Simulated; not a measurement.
## SiNH4: molecular dynamics (part 1 of 2)

SiNH4, multiplicity 2, SMILES [NH][SiH3], computed with UKS BHLYP/def2-SVP.

It belongs to a series of runs on one base structure; here: dynamics from the start. Figures and captions count atoms from 1; the log counts them from 0 in places.

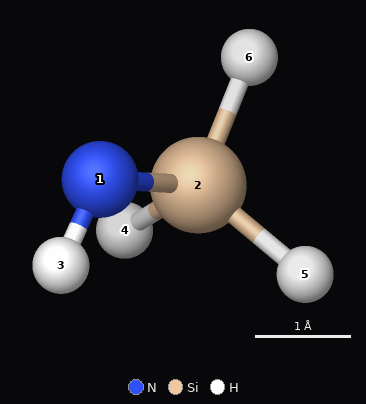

*The input geometry (ball-and-stick view, seen at a tilt; atoms are numbered from 1 in the order of the input).*

## Input file
```yaml
crystal:
  periodic: [false, false, false]
  atoms:
    - { symbol: "N", position_ang: [0.573832, -0.852467, 0.908439] }
    - { symbol: Si, position_ang: [-0.205328, 0.35053, -0.110636] }
    - { symbol: H, position_ang: [0.947871, -1.637592, 0.375618] }
    - { symbol: H, position_ang: [-1.312997, -0.27336, -0.878886] }
    - { symbol: H, position_ang: [0.782814, 0.91022, -1.067987] }
    - { symbol: H, position_ang: [-0.744191, 1.438669, 0.727353] }
magnetization:
  spin_polarized: true
  initial_magnetization: 1
basis:
  gaussian: { orbitals: def2-SVP }
hamiltonian:
  xc: { name: BHLYP }
md:
  timestep: 0.5
  n_steps: 150
  ensemble: nvt_langevin
  temperature: 500.0
  initial_velocities: maxwell_boltzmann
  seed: 367583
  friction: 0.02
```

Hardware: 1 thread of Intel Xeon @ 2.90GHz (Ice Lake), 128 GiB of memory available, shared host.

Run as:
```bash
dft run input.yaml --threads 1 --pin off --max-ram 2048MiB --backend cpu --events-out ev --progress --plain --runs-dir out
```

## Log
```
Engine: dft, x86_64-unknown-linux-gnu
Functional definition: BHLYP
  parameter a = 0.5
  exchange = (1 - a)*b88_x + a*exact_x
  correlation = lyp_c
554 factors; integrals over basis functions are off by at most 2.3e-4 eV
mean field evaluation 1: about -9423.5553 eV, gradient 2.3e1 eV
mean field evaluation 2: about -9423.3535 eV, gradient 2.5e1 eV
mean field evaluation 4: about -9426.4004 eV, gradient 4.2e-1 eV
mean field evaluation 8: about -9426.4149 eV, gradient 1.5e-2 eV
mean field evaluation 16: about -9426.4149 eV, gradient 5.6e-5 eV
mean field -9426.41488537 eV, -346.4143575839 hartree, gradient 6.1e-6 eV, S^2 0.754281; 2 other end points of the search recorded, 0 dependent functions left out
the calculation of the forces begins
reference -9426.41503216 eV, -346.4143629781 hartree; 13, 12 occupied and 39, 40 virtual orbitals, 554 factors
md step     0: t =     0.00 fs  T =   416.7 K  F+E_penalty+E_count = -9426.41488537 eV  E_kin = 0.323150 eV  (62 SCF iters)
these checks for a lower state are left out or cut short: starts, cluster_reference, orbital_swaps, neighbouring_geometries, increment
554 factors; integrals over basis functions are off by at most 2.4e-4 eV
mean field -9426.41126972 eV, -346.4142247112 hartree, gradient 1.0e-5 eV, S^2 0.754354; 0 other end points of the search recorded, 0 dependent functions left out
the calculation of the forces begins
reference -9426.41141677 eV, -346.4142301152 hartree; 13, 12 occupied and 39, 40 virtual orbitals, 554 factors
md step     1: t =     0.50 fs  T =   403.4 K  F+E_penalty+E_count = -9426.41126972 eV  E_kin = 0.312872 eV  (43 SCF iters)
[... from here on the SCF iterations and repeated set-up lines of each step are left out, up to the last step ...]
md step     2: t =     1.00 fs  T =   401.8 K  F+E_penalty+E_count = -9426.39957052 eV  E_kin = 0.311594 eV  (43 SCF iters)
md step     3: t =     1.50 fs  T =   382.8 K  F+E_penalty+E_count = -9426.38024285 eV  E_kin = 0.296863 eV  (32 SCF iters)
md step     4: t =     2.00 fs  T =   427.9 K  F+E_penalty+E_count = -9426.35623082 eV  E_kin = 0.331862 eV  (32 SCF iters)
md step     5: t =     2.50 fs  T =   390.1 K  F+E_penalty+E_count = -9426.33226231 eV  E_kin = 0.302567 eV  (32 SCF iters)
md step     6: t =     3.00 fs  T =   416.8 K  F+E_penalty+E_count = -9426.30939480 eV  E_kin = 0.323266 eV  (34 SCF iters)
md step     7: t =     3.50 fs  T =   387.7 K  F+E_penalty+E_count = -9426.28814838 eV  E_kin = 0.300705 eV  (32 SCF iters)
md step     8: t =     4.00 fs  T =   332.2 K  F+E_penalty+E_count = -9426.27076110 eV  E_kin = 0.257679 eV  (32 SCF iters)
md step     9: t =     4.50 fs  T =   314.8 K  F+E_penalty+E_count = -9426.25446518 eV  E_kin = 0.244146 eV  (33 SCF iters)
md step    10: t =     5.00 fs  T =   294.1 K  F+E_penalty+E_count = -9426.23674620 eV  E_kin = 0.228075 eV  (33 SCF iters)
md step    11: t =     5.50 fs  T =   303.6 K  F+E_penalty+E_count = -9426.21710625 eV  E_kin = 0.235471 eV  (33 SCF iters)
md step    12: t =     6.00 fs  T =   284.6 K  F+E_penalty+E_count = -9426.19938168 eV  E_kin = 0.220701 eV  (34 SCF iters)
md step    13: t =     6.50 fs  T =   253.3 K  F+E_penalty+E_count = -9426.18720879 eV  E_kin = 0.196431 eV  (31 SCF iters)
md step    14: t =     7.00 fs  T =   290.7 K  F+E_penalty+E_count = -9426.17846727 eV  E_kin = 0.225468 eV  (31 SCF iters)
md step    15: t =     7.50 fs  T =   247.6 K  F+E_penalty+E_count = -9426.17125283 eV  E_kin = 0.192053 eV  (31 SCF iters)
md step    16: t =     8.00 fs  T =   233.2 K  F+E_penalty+E_count = -9426.16917040 eV  E_kin = 0.180847 eV  (31 SCF iters)
md step    17: t =     8.50 fs  T =   234.1 K  F+E_penalty+E_count = -9426.16895630 eV  E_kin = 0.181521 eV  (32 SCF iters)
md step    18: t =     9.00 fs  T =   198.8 K  F+E_penalty+E_count = -9426.16597207 eV  E_kin = 0.154191 eV  (34 SCF iters)
md step    19: t =     9.50 fs  T =   220.0 K  F+E_penalty+E_count = -9426.15995959 eV  E_kin = 0.170650 eV  (31 SCF iters)
md step    20: t =    10.00 fs  T =   214.4 K  F+E_penalty+E_count = -9426.14966698 eV  E_kin = 0.166287 eV  (32 SCF iters)
md step    21: t =    10.50 fs  T =   229.7 K  F+E_penalty+E_count = -9426.13756027 eV  E_kin = 0.178130 eV  (31 SCF iters)
md step    22: t =    11.00 fs  T =   196.8 K  F+E_penalty+E_count = -9426.13182321 eV  E_kin = 0.152614 eV  (31 SCF iters)
md step    23: t =    11.50 fs  T =   206.4 K  F+E_penalty+E_count = -9426.13823326 eV  E_kin = 0.160048 eV  (33 SCF iters)
md step    24: t =    12.00 fs  T =   264.6 K  F+E_penalty+E_count = -9426.15522431 eV  E_kin = 0.205177 eV  (32 SCF iters)
md step    25: t =    12.50 fs  T =   297.8 K  F+E_penalty+E_count = -9426.17442471 eV  E_kin = 0.230952 eV  (33 SCF iters)
md step    26: t =    13.00 fs  T =   353.5 K  F+E_penalty+E_count = -9426.19320010 eV  E_kin = 0.274132 eV  (33 SCF iters)
md step    27: t =    13.50 fs  T =   360.0 K  F+E_penalty+E_count = -9426.20953854 eV  E_kin = 0.279177 eV  (35 SCF iters)
md step    28: t =    14.00 fs  T =   347.7 K  F+E_penalty+E_count = -9426.21923736 eV  E_kin = 0.269639 eV  (33 SCF iters)
md step    29: t =    14.50 fs  T =   327.5 K  F+E_penalty+E_count = -9426.22454960 eV  E_kin = 0.254034 eV  (32 SCF iters)
md step    30: t =    15.00 fs  T =   268.3 K  F+E_penalty+E_count = -9426.22532479 eV  E_kin = 0.208114 eV  (33 SCF iters)
md step    31: t =    15.50 fs  T =   288.0 K  F+E_penalty+E_count = -9426.22604892 eV  E_kin = 0.223366 eV  (32 SCF iters)
md step    32: t =    16.00 fs  T =   295.9 K  F+E_penalty+E_count = -9426.23182135 eV  E_kin = 0.229465 eV  (30 SCF iters)
md step    33: t =    16.50 fs  T =   275.0 K  F+E_penalty+E_count = -9426.24249824 eV  E_kin = 0.213265 eV  (32 SCF iters)
md step    34: t =    17.00 fs  T =   338.9 K  F+E_penalty+E_count = -9426.25572524 eV  E_kin = 0.262871 eV  (32 SCF iters)
md step    35: t =    17.50 fs  T =   356.2 K  F+E_penalty+E_count = -9426.26608169 eV  E_kin = 0.276277 eV  (32 SCF iters)
md step    36: t =    18.00 fs  T =   422.2 K  F+E_penalty+E_count = -9426.26919996 eV  E_kin = 0.327419 eV  (45 SCF iters)
md step    37: t =    18.50 fs  T =   461.3 K  F+E_penalty+E_count = -9426.26215370 eV  E_kin = 0.357770 eV  (33 SCF iters)
md step    38: t =    19.00 fs  T =   463.9 K  F+E_penalty+E_count = -9426.24524726 eV  E_kin = 0.359790 eV  (33 SCF iters)
md step    39: t =    19.50 fs  T =   414.3 K  F+E_penalty+E_count = -9426.21850048 eV  E_kin = 0.321323 eV  (33 SCF iters)
md step    40: t =    20.00 fs  T =   357.4 K  F+E_penalty+E_count = -9426.19019078 eV  E_kin = 0.277187 eV  (37 SCF iters)
md step    41: t =    20.50 fs  T =   356.5 K  F+E_penalty+E_count = -9426.17104563 eV  E_kin = 0.276484 eV  (33 SCF iters)
md step    42: t =    21.00 fs  T =   339.2 K  F+E_penalty+E_count = -9426.16057221 eV  E_kin = 0.263106 eV  (44 SCF iters)
md step    43: t =    21.50 fs  T =   318.2 K  F+E_penalty+E_count = -9426.15470971 eV  E_kin = 0.246773 eV  (32 SCF iters)
md step    44: t =    22.00 fs  T =   382.5 K  F+E_penalty+E_count = -9426.14956184 eV  E_kin = 0.296642 eV  (32 SCF iters)
md step    45: t =    22.50 fs  T =   371.1 K  F+E_penalty+E_count = -9426.14407304 eV  E_kin = 0.287816 eV  (33 SCF iters)
md step    46: t =    23.00 fs  T =   364.3 K  F+E_penalty+E_count = -9426.13734633 eV  E_kin = 0.282529 eV  (32 SCF iters)
md step    47: t =    23.50 fs  T =   406.7 K  F+E_penalty+E_count = -9426.12772764 eV  E_kin = 0.315386 eV  (33 SCF iters)
md step    48: t =    24.00 fs  T =   400.4 K  F+E_penalty+E_count = -9426.11403774 eV  E_kin = 0.310501 eV  (32 SCF iters)
md step    49: t =    24.50 fs  T =   364.0 K  F+E_penalty+E_count = -9426.09837032 eV  E_kin = 0.282325 eV  (32 SCF iters)
md step    50: t =    25.00 fs  T =   363.4 K  F+E_penalty+E_count = -9426.09271794 eV  E_kin = 0.281814 eV  (32 SCF iters)
md step    51: t =    25.50 fs  T =   416.5 K  F+E_penalty+E_count = -9426.09682689 eV  E_kin = 0.322994 eV  (32 SCF iters)
md step    52: t =    26.00 fs  T =   441.1 K  F+E_penalty+E_count = -9426.10412884 eV  E_kin = 0.342087 eV  (33 SCF iters)
md step    53: t =    26.50 fs  T =   486.6 K  F+E_penalty+E_count = -9426.11967581 eV  E_kin = 0.377416 eV  (33 SCF iters)
md step    54: t =    27.00 fs  T =   486.5 K  F+E_penalty+E_count = -9426.13900253 eV  E_kin = 0.377329 eV  (33 SCF iters)
md step    55: t =    27.50 fs  T =   490.3 K  F+E_penalty+E_count = -9426.15644221 eV  E_kin = 0.380260 eV  (34 SCF iters)
md step    56: t =    28.00 fs  T =   469.7 K  F+E_penalty+E_count = -9426.16887552 eV  E_kin = 0.364284 eV  (43 SCF iters)
md step    57: t =    28.50 fs  T =   469.7 K  F+E_penalty+E_count = -9426.17745062 eV  E_kin = 0.364248 eV  (34 SCF iters)
md step    58: t =    29.00 fs  T =   507.2 K  F+E_penalty+E_count = -9426.18469604 eV  E_kin = 0.393357 eV  (33 SCF iters)
md step    59: t =    29.50 fs  T =   542.2 K  F+E_penalty+E_count = -9426.19332828 eV  E_kin = 0.420517 eV  (33 SCF iters)
md step    60: t =    30.00 fs  T =   565.6 K  F+E_penalty+E_count = -9426.20583939 eV  E_kin = 0.438632 eV  (33 SCF iters)
md step    61: t =    30.50 fs  T =   588.2 K  F+E_penalty+E_count = -9426.22111976 eV  E_kin = 0.456179 eV  (33 SCF iters)
md step    62: t =    31.00 fs  T =   591.1 K  F+E_penalty+E_count = -9426.23453199 eV  E_kin = 0.458467 eV  (33 SCF iters)
md step    63: t =    31.50 fs  T =   582.9 K  F+E_penalty+E_count = -9426.24223059 eV  E_kin = 0.452108 eV  (45 SCF iters)
md step    64: t =    32.00 fs  T =   622.1 K  F+E_penalty+E_count = -9426.24485307 eV  E_kin = 0.482494 eV  (33 SCF iters)
md step    65: t =    32.50 fs  T =   592.3 K  F+E_penalty+E_count = -9426.23989268 eV  E_kin = 0.459391 eV  (33 SCF iters)
md step    66: t =    33.00 fs  T =   523.3 K  F+E_penalty+E_count = -9426.23392431 eV  E_kin = 0.405816 eV  (33 SCF iters)
md step    67: t =    33.50 fs  T =   561.7 K  F+E_penalty+E_count = -9426.23072826 eV  E_kin = 0.435614 eV  (32 SCF iters)
md step    68: t =    34.00 fs  T =   581.5 K  F+E_penalty+E_count = -9426.23275737 eV  E_kin = 0.450972 eV  (32 SCF iters)
md step    69: t =    34.50 fs  T =   535.0 K  F+E_penalty+E_count = -9426.23697521 eV  E_kin = 0.414893 eV  (45 SCF iters)
md step    70: t =    35.00 fs  T =   600.1 K  F+E_penalty+E_count = -9426.23734224 eV  E_kin = 0.465379 eV  (33 SCF iters)
md step    71: t =    35.50 fs  T =   596.3 K  F+E_penalty+E_count = -9426.23016246 eV  E_kin = 0.462460 eV  (32 SCF iters)
md step    72: t =    36.00 fs  T =   548.5 K  F+E_penalty+E_count = -9426.21589979 eV  E_kin = 0.425385 eV  (32 SCF iters)
md step    73: t =    36.50 fs  T =   563.2 K  F+E_penalty+E_count = -9426.19878728 eV  E_kin = 0.436767 eV  (32 SCF iters)
md step    74: t =    37.00 fs  T =   548.9 K  F+E_penalty+E_count = -9426.18176076 eV  E_kin = 0.425669 eV  (32 SCF iters)
md step    75: t =    37.50 fs  T =   527.4 K  F+E_penalty+E_count = -9426.16138834 eV  E_kin = 0.409048 eV  (32 SCF iters)
md step    76: t =    38.00 fs  T =   463.1 K  F+E_penalty+E_count = -9426.13767585 eV  E_kin = 0.359138 eV  (32 SCF iters)
md step    77: t =    38.50 fs  T =   400.1 K  F+E_penalty+E_count = -9426.11471531 eV  E_kin = 0.310289 eV  (32 SCF iters)
md step    78: t =    39.00 fs  T =   379.8 K  F+E_penalty+E_count = -9426.09490941 eV  E_kin = 0.294586 eV  (32 SCF iters)
md step    79: t =    39.50 fs  T =   390.9 K  F+E_penalty+E_count = -9426.07700684 eV  E_kin = 0.303204 eV  (31 SCF iters)
md step    80: t =    40.00 fs  T =   425.8 K  F+E_penalty+E_count = -9426.06141574 eV  E_kin = 0.330199 eV  (32 SCF iters)
md step    81: t =    40.50 fs  T =   381.8 K  F+E_penalty+E_count = -9426.04934662 eV  E_kin = 0.296075 eV  (32 SCF iters)
md step    82: t =    41.00 fs  T =   395.8 K  F+E_penalty+E_count = -9426.03854913 eV  E_kin = 0.306983 eV  (33 SCF iters)
md step    83: t =    41.50 fs  T =   356.7 K  F+E_penalty+E_count = -9426.02922987 eV  E_kin = 0.276649 eV  (33 SCF iters)
md step    84: t =    42.00 fs  T =   317.0 K  F+E_penalty+E_count = -9426.02451978 eV  E_kin = 0.245887 eV  (30 SCF iters)
md step    85: t =    42.50 fs  T =   318.6 K  F+E_penalty+E_count = -9426.02286109 eV  E_kin = 0.247099 eV  (31 SCF iters)
md step    86: t =    43.00 fs  T =   313.0 K  F+E_penalty+E_count = -9426.02226189 eV  E_kin = 0.242718 eV  (31 SCF iters)
md step    87: t =    43.50 fs  T =   305.0 K  F+E_penalty+E_count = -9426.01935907 eV  E_kin = 0.236566 eV  (31 SCF iters)
md step    88: t =    44.00 fs  T =   280.4 K  F+E_penalty+E_count = -9426.01253939 eV  E_kin = 0.217448 eV  (31 SCF iters)
md step    89: t =    44.50 fs  T =   302.7 K  F+E_penalty+E_count = -9426.00375319 eV  E_kin = 0.234769 eV  (31 SCF iters)
md step    90: t =    45.00 fs  T =   306.9 K  F+E_penalty+E_count = -9425.99265931 eV  E_kin = 0.238013 eV  (33 SCF iters)
md step    91: t =    45.50 fs  T =   268.5 K  F+E_penalty+E_count = -9425.97946230 eV  E_kin = 0.208208 eV  (35 SCF iters)
md step    92: t =    46.00 fs  T =   240.0 K  F+E_penalty+E_count = -9425.96687272 eV  E_kin = 0.186099 eV  (32 SCF iters)
md step    93: t =    46.50 fs  T =   216.4 K  F+E_penalty+E_count = -9425.95879553 eV  E_kin = 0.167854 eV  (32 SCF iters)
md step    94: t =    47.00 fs  T =   248.4 K  F+E_penalty+E_count = -9425.95561323 eV  E_kin = 0.192629 eV  (33 SCF iters)
md step    95: t =    47.50 fs  T =   232.0 K  F+E_penalty+E_count = -9425.95791169 eV  E_kin = 0.179919 eV  (34 SCF iters)
md step    96: t =    48.00 fs  T =   247.4 K  F+E_penalty+E_count = -9425.96787173 eV  E_kin = 0.191901 eV  (33 SCF iters)
md step    97: t =    48.50 fs  T =   272.2 K  F+E_penalty+E_count = -9425.98230317 eV  E_kin = 0.211137 eV  (32 SCF iters)
md step    98: t =    49.00 fs  T =   294.4 K  F+E_penalty+E_count = -9426.00327620 eV  E_kin = 0.228325 eV  (32 SCF iters)
md step    99: t =    49.50 fs  T =   325.2 K  F+E_penalty+E_count = -9426.03132862 eV  E_kin = 0.252225 eV  (32 SCF iters)
md step   100: t =    50.00 fs  T =   337.3 K  F+E_penalty+E_count = -9426.06282178 eV  E_kin = 0.261603 eV  (32 SCF iters)
md step   101: t =    50.50 fs  T =   353.6 K  F+E_penalty+E_count = -9426.09516337 eV  E_kin = 0.274263 eV  (35 SCF iters)
md step   102: t =    51.00 fs  T =   397.4 K  F+E_penalty+E_count = -9426.12524764 eV  E_kin = 0.308197 eV  (32 SCF iters)
md step   103: t =    51.50 fs  T =   436.9 K  F+E_penalty+E_count = -9426.15204261 eV  E_kin = 0.338872 eV  (32 SCF iters)
md step   104: t =    52.00 fs  T =   514.2 K  F+E_penalty+E_count = -9426.17648219 eV  E_kin = 0.398777 eV  (34 SCF iters)
md step   105: t =    52.50 fs  T =   562.7 K  F+E_penalty+E_count = -9426.19727428 eV  E_kin = 0.436395 eV  (32 SCF iters)
md step   106: t =    53.00 fs  T =   590.4 K  F+E_penalty+E_count = -9426.21143152 eV  E_kin = 0.457864 eV  (35 SCF iters)
md step   107: t =    53.50 fs  T =   516.8 K  F+E_penalty+E_count = -9426.21857466 eV  E_kin = 0.400786 eV  (32 SCF iters)
md step   108: t =    54.00 fs  T =   479.5 K  F+E_penalty+E_count = -9426.22281125 eV  E_kin = 0.371897 eV  (32 SCF iters)
md step   109: t =    54.50 fs  T =   438.4 K  F+E_penalty+E_count = -9426.22713862 eV  E_kin = 0.339985 eV  (30 SCF iters)
md step   110: t =    55.00 fs  T =   471.6 K  F+E_penalty+E_count = -9426.23218045 eV  E_kin = 0.365783 eV  (32 SCF iters)
md step   111: t =    55.50 fs  T =   483.2 K  F+E_penalty+E_count = -9426.24139119 eV  E_kin = 0.374770 eV  (43 SCF iters)
md step   112: t =    56.00 fs  T =   523.6 K  F+E_penalty+E_count = -9426.25686628 eV  E_kin = 0.406065 eV  (32 SCF iters)
md step   113: t =    56.50 fs  T =   555.7 K  F+E_penalty+E_count = -9426.27430501 eV  E_kin = 0.430975 eV  (44 SCF iters)
md step   114: t =    57.00 fs  T =   593.9 K  F+E_penalty+E_count = -9426.28701373 eV  E_kin = 0.460625 eV  (32 SCF iters)
md step   115: t =    57.50 fs  T =   558.2 K  F+E_penalty+E_count = -9426.29260146 eV  E_kin = 0.432893 eV  (34 SCF iters)
md step   116: t =    58.00 fs  T =   578.2 K  F+E_penalty+E_count = -9426.29219216 eV  E_kin = 0.448420 eV  (32 SCF iters)
md step   117: t =    58.50 fs  T =   504.2 K  F+E_penalty+E_count = -9426.28498121 eV  E_kin = 0.391020 eV  (32 SCF iters)
md step   118: t =    59.00 fs  T =   528.4 K  F+E_penalty+E_count = -9426.27210073 eV  E_kin = 0.409789 eV  (32 SCF iters)
md step   119: t =    59.50 fs  T =   527.5 K  F+E_penalty+E_count = -9426.25768674 eV  E_kin = 0.409073 eV  (33 SCF iters)
md step   120: t =    60.00 fs  T =   522.2 K  F+E_penalty+E_count = -9426.24424627 eV  E_kin = 0.404971 eV  (32 SCF iters)
md step   121: t =    60.50 fs  T =   515.7 K  F+E_penalty+E_count = -9426.23071879 eV  E_kin = 0.399953 eV  (32 SCF iters)
md step   122: t =    61.00 fs  T =   484.6 K  F+E_penalty+E_count = -9426.21773515 eV  E_kin = 0.375831 eV  (33 SCF iters)
md step   123: t =    61.50 fs  T =   504.2 K  F+E_penalty+E_count = -9426.20709513 eV  E_kin = 0.391063 eV  (33 SCF iters)
md step   124: t =    62.00 fs  T =   467.7 K  F+E_penalty+E_count = -9426.19603563 eV  E_kin = 0.362707 eV  (33 SCF iters)
md step   125: t =    62.50 fs  T =   443.1 K  F+E_penalty+E_count = -9426.18414092 eV  E_kin = 0.343686 eV  (33 SCF iters)
md step   126: t =    63.00 fs  T =   457.6 K  F+E_penalty+E_count = -9426.17483117 eV  E_kin = 0.354895 eV  (33 SCF iters)
md step   127: t =    63.50 fs  T =   512.6 K  F+E_penalty+E_count = -9426.16653438 eV  E_kin = 0.397541 eV  (33 SCF iters)
md step   128: t =    64.00 fs  T =   521.8 K  F+E_penalty+E_count = -9426.15277430 eV  E_kin = 0.404677 eV  (33 SCF iters)
md step   129: t =    64.50 fs  T =   475.9 K  F+E_penalty+E_count = -9426.13456343 eV  E_kin = 0.369053 eV  (41 SCF iters)
md step   130: t =    65.00 fs  T =   434.9 K  F+E_penalty+E_count = -9426.11801945 eV  E_kin = 0.337322 eV  (33 SCF iters)
md step   131: t =    65.50 fs  T =   377.3 K  F+E_penalty+E_count = -9426.10468646 eV  E_kin = 0.292590 eV  (33 SCF iters)
md step   132: t =    66.00 fs  T =   380.6 K  F+E_penalty+E_count = -9426.09324729 eV  E_kin = 0.295202 eV  (33 SCF iters)
md step   133: t =    66.50 fs  T =   423.7 K  F+E_penalty+E_count = -9426.08177762 eV  E_kin = 0.328639 eV  (42 SCF iters)
md step   134: t =    67.00 fs  T =   409.1 K  F+E_penalty+E_count = -9426.06991516 eV  E_kin = 0.317314 eV  (32 SCF iters)
md step   135: t =    67.50 fs  T =   338.8 K  F+E_penalty+E_count = -9426.05925993 eV  E_kin = 0.262758 eV  (34 SCF iters)
md step   136: t =    68.00 fs  T =   351.9 K  F+E_penalty+E_count = -9426.04993807 eV  E_kin = 0.272896 eV  (33 SCF iters)
md step   137: t =    68.50 fs  T =   306.8 K  F+E_penalty+E_count = -9426.04403608 eV  E_kin = 0.237946 eV  (32 SCF iters)
md step   138: t =    69.00 fs  T =   322.3 K  F+E_penalty+E_count = -9426.04308990 eV  E_kin = 0.249944 eV  (33 SCF iters)
md step   139: t =    69.50 fs  T =   346.8 K  F+E_penalty+E_count = -9426.04705621 eV  E_kin = 0.268981 eV  (33 SCF iters)
md step   140: t =    70.00 fs  T =   362.7 K  F+E_penalty+E_count = -9426.05750136 eV  E_kin = 0.281302 eV  (45 SCF iters)
md step   141: t =    70.50 fs  T =   337.2 K  F+E_penalty+E_count = -9426.07299458 eV  E_kin = 0.261541 eV  (33 SCF iters)
md step   142: t =    71.00 fs  T =   347.3 K  F+E_penalty+E_count = -9426.09156869 eV  E_kin = 0.269353 eV  (32 SCF iters)
md step   143: t =    71.50 fs  T =   415.6 K  F+E_penalty+E_count = -9426.11048151 eV  E_kin = 0.322310 eV  (32 SCF iters)
md step   144: t =    72.00 fs  T =   453.1 K  F+E_penalty+E_count = -9426.12670228 eV  E_kin = 0.351413 eV  (32 SCF iters)
md step   145: t =    72.50 fs  T =   474.8 K  F+E_penalty+E_count = -9426.13618692 eV  E_kin = 0.368234 eV  (33 SCF iters)
md step   146: t =    73.00 fs  T =   469.4 K  F+E_penalty+E_count = -9426.13927223 eV  E_kin = 0.364016 eV  (44 SCF iters)
md step   147: t =    73.50 fs  T =   461.1 K  F+E_penalty+E_count = -9426.13767959 eV  E_kin = 0.357598 eV  (33 SCF iters)
md step   148: t =    74.00 fs  T =   468.3 K  F+E_penalty+E_count = -9426.13557459 eV  E_kin = 0.363232 eV  (33 SCF iters)
md step   149: t =    74.50 fs  T =   490.1 K  F+E_penalty+E_count = -9426.13262498 eV  E_kin = 0.380105 eV  (33 SCF iters)
these checks for a lower state are left out or cut short: starts, cluster_reference, orbital_swaps, neighbouring_geometries, increment
554 factors; integrals over basis functions are off by at most 2.5e-4 eV
mean field -9426.12842957 eV, -346.4038305272 hartree, gradient 1.5e-5 eV, S^2 0.755231; 0 other end points of the search recorded, 0 dependent functions left out
the calculation of the forces begins
reference -9426.12857578 eV, -346.4038359006 hartree; 13, 12 occupied and 39, 40 virtual orbitals, 554 factors
554 factors; integrals over basis functions are off by at most 2.5e-4 eV
mean field evaluation 1056: about -9422.7036 eV, gradient 2.5e1 eV
mean field -9426.12842957 eV, -346.4038305272 hartree, gradient 1.5e-5 eV, S^2 0.755231; 3 other end points of the search recorded, 0 dependent functions left out
the calculation of the forces begins
reference -9426.12857578 eV, -346.4038359006 hartree; 13, 12 occupied and 39, 40 virtual orbitals, 554 factors
md step   150: t =    75.00 fs  T =   495.1 K  F+E_penalty+E_count = -9426.12842957 eV  E_kin = 0.384012 eV  (46 SCF iters)
```

Run time: the BHLYP/def2-SVP dynamics run behind this (6 atoms in its input) took 3.8 min of wall time on one thread of Intel Xeon Platinum 8375C (Ice Lake). The machine was shared with other jobs. The program was a development build.
